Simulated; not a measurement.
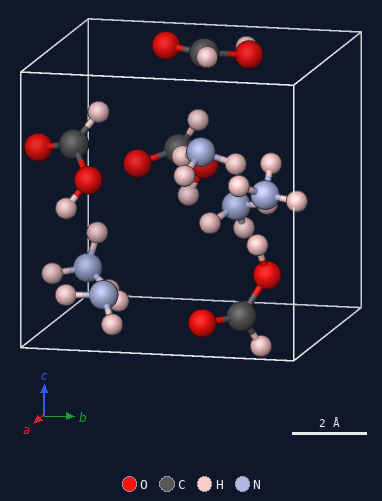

Starting frame of a dynamics run of a periodic cell with 4 HCOOH + 5 NH3 at 1.0 g/cm³. The picture is a ball-and-stick view of the simulation cell, seen slightly off an axis.

Computed with an electronic-structure code, DFT PBE-D3(BJ), scalar-relativistic, plane waves, PAW.

Input file:
```yaml
accuracy: low
crystal:
  lattice:
    - [7.646027, 0.0, 0.0]
    - [0.0, 7.646027, 0.0]
    - [0.0, 0.0, 7.646027]
  atoms:
    - { symbol: O, position: [0.78376482, 0.84707465, 0.2586487] }
    - { symbol: C, position: [0.84348955, 0.76711999, 0.11697809] }
    - { symbol: O, position: [0.95268261, 0.65088958, 0.10795265] }
    - { symbol: H, position: [0.84852831, 0.82688689, 0.37927611] }
    - { symbol: H, position: [0.78013006, 0.82297538, -0.00028844] }
    - { symbol: O, position: [0.31165703, 0.66359213, 0.95900965] }
    - { symbol: C, position: [0.4181016, 0.52565963, 0.97845258] }
    - { symbol: O, position: [0.37081943, 0.37374917, 0.98982882] }
    - { symbol: H, position: [0.18886081, 0.62355038, 0.96153754] }
    - { symbol: H, position: [0.55421895, 0.56964268, 0.9923802] }
    - { symbol: O, position: [-0.103783, 0.39685586, 0.46804387] }
    - { symbol: C, position: [0.03639997, 0.33761575, 0.54807796] }
    - { symbol: O, position: [0.12172744, 0.20743369, 0.50587208] }
    - { symbol: H, position: [-0.1319628, 0.33122488, 0.34831917] }
    - { symbol: H, position: [0.06963128, 0.41698141, 0.66369926] }
    - { symbol: O, position: [0.55779012, 0.13499437, 0.52554904] }
    - { symbol: C, position: [0.44134033, 0.05282556, 0.62937174] }
    - { symbol: O, position: [0.38188359, -0.09154101, 0.60053887] }
    - { symbol: H, position: [0.57922864, 0.05917896, 0.42388998] }
    - { symbol: H, position: [0.40848111, 0.13565868, 0.74451599] }
    - { symbol: "N", position: [0.9152417, 0.87151244, 0.57608581] }
    - { symbol: H, position: [1.01985983, 0.80100836, 0.62553331] }
    - { symbol: H, position: [0.96162641, 0.99923681, 0.5682542] }
    - { symbol: H, position: [0.82138238, 0.87008938, 0.67218594] }
    - { symbol: "N", position: [0.81723126, 0.25478569, 0.16534996] }
    - { symbol: H, position: [0.69326262, 0.27858459, 0.12082069] }
    - { symbol: H, position: [0.90270251, 0.30762561, 0.07706997] }
    - { symbol: H, position: [0.83953231, 0.12246705, 0.1630341] }
    - { symbol: "N", position: [0.2373167, 0.59800098, 0.39334182] }
    - { symbol: H, position: [0.28188313, 0.72213373, 0.41489564] }
    - { symbol: H, position: [0.34088877, 0.52733921, 0.34674929] }
    - { symbol: H, position: [0.14566306, 0.60382256, 0.29559246] }
    - { symbol: "N", position: [0.58225836, 0.55337382, 0.6525546] }
    - { symbol: H, position: [0.53780679, 0.6705047, 0.60599633] }
    - { symbol: H, position: [0.69414132, 0.52124893, 0.58632643] }
    - { symbol: H, position: [0.4908879, 0.46321236, 0.61549035] }
    - { symbol: "N", position: [0.16103746, 0.03481248, 0.12709194] }
    - { symbol: H, position: [0.16277667, 0.06988954, 0.25635817] }
    - { symbol: H, position: [0.23120242, -0.0780234, 0.11429878] }
    - { symbol: H, position: [0.22929826, 0.13000183, 0.06329473] }
basis:
  ecutwfc: 420.0
kpoints:
  mp_grid: { grid: [1, 1, 1] }
hamiltonian:
  xc: pbe
  dispersion: d3bj
scf:
  occupations: { method: fermi_dirac, width: 0.05 }
  lower_state_search: "off"
md:
  timestep: 0.75
  n_steps: 300
  ensemble: nvt_langevin
  temperature: 350.0
  initial_velocities: maxwell_boltzmann
  seed: 507829
  friction: 0.02
```

Launched with:
```bash
dft run input.yaml --threads 1 --pin off --max-ram 3072MiB --backend cpu --events-out ev --progress --plain --runs-dir out
```

Question: Predict how the run goes.

Answer: The mean temperature in the second half is 409 K (standard deviation 51 K). The potential energy still changes at the end, so equilibrium isn't shown. The potential energy in the second half lies on average 23.0 meV per atom above the first frame. In the second half of the run the atoms are, in the root-mean-square, this far from where they began (common drift taken out): H 0.67 Å, O 0.62 Å, N 0.51 Å, C 0.39 Å. The heavy atoms stay within a fraction of a molecule's size of their starting places; so short a run doesn't tell a liquid from a solid. Bond changes: 2 H–N bonds form between 126 fs and 153 fs; 2 H–O bonds break between 166 fs and 190 fs.

Along the run (each row but the first and the last is the mean over the interval that it begins):

| time (fs) | potential energy (meV/atom) | T (K) |
| --- | --- | --- |
| 0.0 | 0.0 | 341 |
| 37.5 | 26.8 | 312 |
| 75.0 | 33.7 | 383 |
| 112.5 | 28.1 | 352 |
| 150.0 | 25.4 | 429 |
| 187.5 | 15.4 | 446 |
| 225.0 | 24.0 | 377 |

The paths of the atoms:

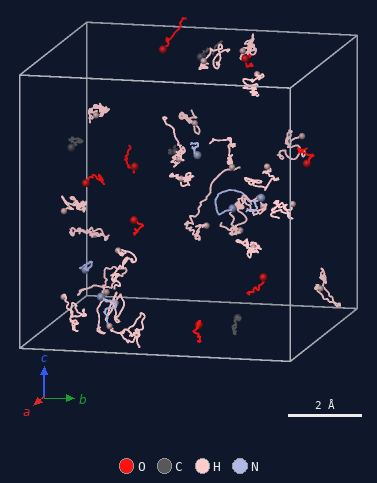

Limits of the set-up: the program's low-accuracy preset was used; the periodic images lie only 7.6 Å apart, so the values are limited by the cell's size.

Timing: the PBE-D3(BJ) dynamics run behind this (40 atoms in its input) took 11 min (wall time) on one thread of Intel Xeon Platinum 8375C (Ice Lake), with a peak memory of 0.54 GiB. The host was shared with other jobs. The program was a development build.
